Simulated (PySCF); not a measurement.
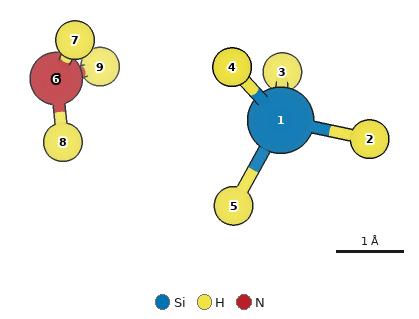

Figure 1. The starting structure (ball-and-stick view, seen at a tilt; atoms are numbered from 1 in the order of the input). Bond lengths as drawn: H–N 1.00 to 1.03 Å and H–Si 1.44 to 1.49 Å.

**Geometry relaxation, with input and output: SiNH$_{7}$**

The run: geometry relaxation of SiNH$_{7}$, SMILES [SiH4].N. Method and program: PBE0-D3(BJ)/def2-SVPD geometry optimisation, gas phase (PySCF 2.14.0).

### Input
```
{"job": {"xc": "PBE0", "basis": "def2-SVPD", "d3": "d3bj", "grid": 2, "kind": "geom", "shake": 0.01}, "charge": 0, "multiplicity": 1, "parts": [{"atoms": "0-4", "charge": 0, "multiplicity": 1}, {"atoms": "5-8", "charge": 0, "multiplicity": 1}]}
Si    -0.096168    -0.055802    -0.001848
H      0.364879    -1.186981    -0.759662
H      0.460308     1.193476    -0.542104
H      0.279734    -0.171064     1.399691
H     -1.573696     0.049611    -0.139117
N     -1.338600     2.822736     1.832080
H     -0.650877     2.255501     2.340541
H     -2.092348     2.219271     1.580341
H     -0.896697     3.123912     0.993001
```

The first line tells a small driver script what to run in PySCF; the rest is the geometry in Å.

Launch command:
```bash
OMP_NUM_THREADS=1 python <driver script> task.json out
```

### What the program printed
```
step   0  E = -348.11025235  max force = 0.024209
step   1  E = -348.11292882  max force = 0.002298
step   2  E = -348.11295855  max force = 0.000288
step   3  E = -348.11296263  max force = 0.000128
optimisation converged
```

### Trajectory as extended XYZ (Å, eV, eV/Å), 4 frames, from step=0 to step=3
```
9
Properties=species:S:1:pos:R:3:forces:R:3 step=0 energy=-9472.56245
Si   -0.0962   -0.0558   -0.0019   -0.7240   0.7624  -0.0291
H     0.3649   -1.1870   -0.7597    0.4101  -0.8661  -0.5432
H     0.4603    1.1935   -0.5421    0.2739   0.3121  -0.1856
H     0.2797   -0.1711    1.3997    0.1656  -0.1291   0.6783
H    -1.5737    0.0496   -0.1391   -0.1255  -0.0827   0.0736
N    -1.3386    2.8227    1.8321    0.5867  -0.1059   1.2449
H    -0.6509    2.2555    2.3405   -0.3353   0.2643  -0.1729
H    -2.0924    2.2193    1.5803   -0.6580  -0.5006  -0.2086
H    -0.8967    3.1239    0.9930    0.4064   0.3455  -0.8575
9
Properties=species:S:1:pos:R:3:forces:R:3 step=1 energy=-9472.63529
Si   -0.1684   -0.0203   -0.0972    0.0231   0.0458   0.0714
H     0.3329   -1.1917   -0.8646    0.0079  -0.0720  -0.0556
H     0.4408    1.2233   -0.6541   -0.0265   0.0005   0.0145
H     0.2208   -0.1746    1.3351    0.0063   0.0104  -0.0074
H    -1.6546    0.0481   -0.1991   -0.0063   0.0125  -0.0186
N    -1.2743    2.8001    1.9058   -0.1010   0.0461  -0.1181
H    -0.6034    2.2520    2.4308    0.0776  -0.0657   0.0599
H    -2.0359    2.1810    1.6422    0.0108   0.0128   0.0285
H    -0.8200    3.0992    1.0474    0.0079   0.0095   0.0254
9
Properties=species:S:1:pos:R:3:forces:R:3 step=2 energy=-9472.63609
Si   -0.1658   -0.0217   -0.0946    0.0106  -0.0052   0.0148
H     0.3307   -1.1960   -0.8696   -0.0079  -0.0042  -0.0058
H     0.4382    1.2243   -0.6494   -0.0047   0.0048   0.0041
H     0.2254   -0.1754    1.3367    0.0061  -0.0008  -0.0041
H    -1.6522    0.0509   -0.1986    0.0001   0.0030  -0.0051
N    -1.2759    2.8004    1.9031    0.0014  -0.0081  -0.0094
H    -0.6036    2.2513    2.4309   -0.0086   0.0053  -0.0082
H    -2.0381    2.1818    1.6420    0.0033   0.0046   0.0054
H    -0.8197    3.1011    1.0467   -0.0003   0.0007   0.0082
9
Properties=species:S:1:pos:R:3:forces:R:3 step=3 energy=-9472.63621
Si   -0.1640   -0.0228   -0.0929    0.0018  -0.0061  -0.0021
H     0.3280   -1.1967   -0.8722   -0.0050   0.0058   0.0019
H     0.4382    1.2248   -0.6461    0.0017   0.0015   0.0021
H     0.2300   -0.1787    1.3372    0.0045  -0.0037  -0.0007
H    -1.6504    0.0523   -0.1965    0.0008   0.0005   0.0023
N    -1.2769    2.8009    1.9018    0.0066  -0.0044   0.0053
H    -0.6052    2.2513    2.4295   -0.0060   0.0042  -0.0041
H    -2.0396    2.1828    1.6411   -0.0021   0.0016  -0.0031
H    -0.8200    3.1021    1.0462   -0.0022   0.0006  -0.0017
```

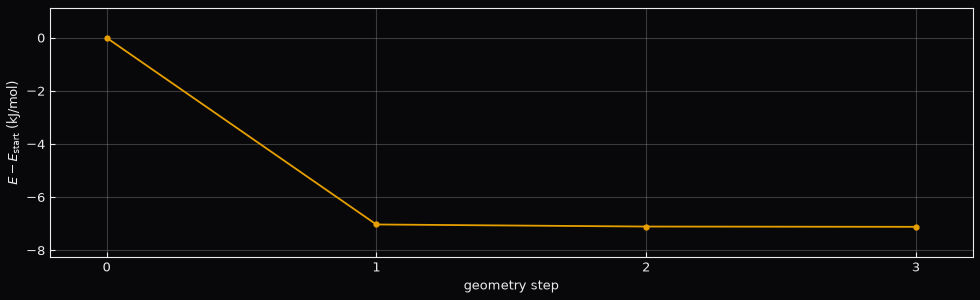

Figure 2. Progress of the relaxation, step by step (steps are counted from 0).

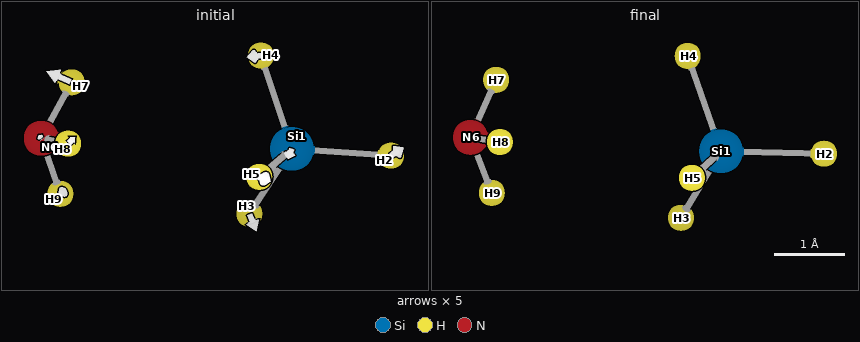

Figure 3. Before (left) and after (right) the relaxation, at one scale (ball-and-stick view, seen at a tilt). The white arrows give the displacements, magnified 5 times. The largest move after the best rigid fit is that of H7, 0.088 Å. Largest moves by element: H 0.088 Å, Si 0.041 Å, N 0.018 Å. Among the contacts that change: Si1–H2 1.438 → 1.492 Å, Si1–H4 1.456 → 1.492 Å, Si1–H3 1.470 → 1.492 Å, N6–H8 0.998 → 1.016 Å. Among the angles that change: H3–Si1–H5 106.4° → 109.5°. After 3 geometry steps the energy has fallen by 7.12 kJ/mol. The largest force component goes from 1.2 to 0.0066 eV/Å. (Atoms are counted from 1 in the order of the input.)

### Summary

- outcome: converged
- total energy: −348.112963 hartree
- dipole moment: 1.46 D
- point group: C1
- hardware: 1 CPU thread, shared host
- wall time: 7.8 s
- peak memory: 0.46 GiB

Hardware: one thread of Arm Neoverse V2. The machine was shared with other jobs.
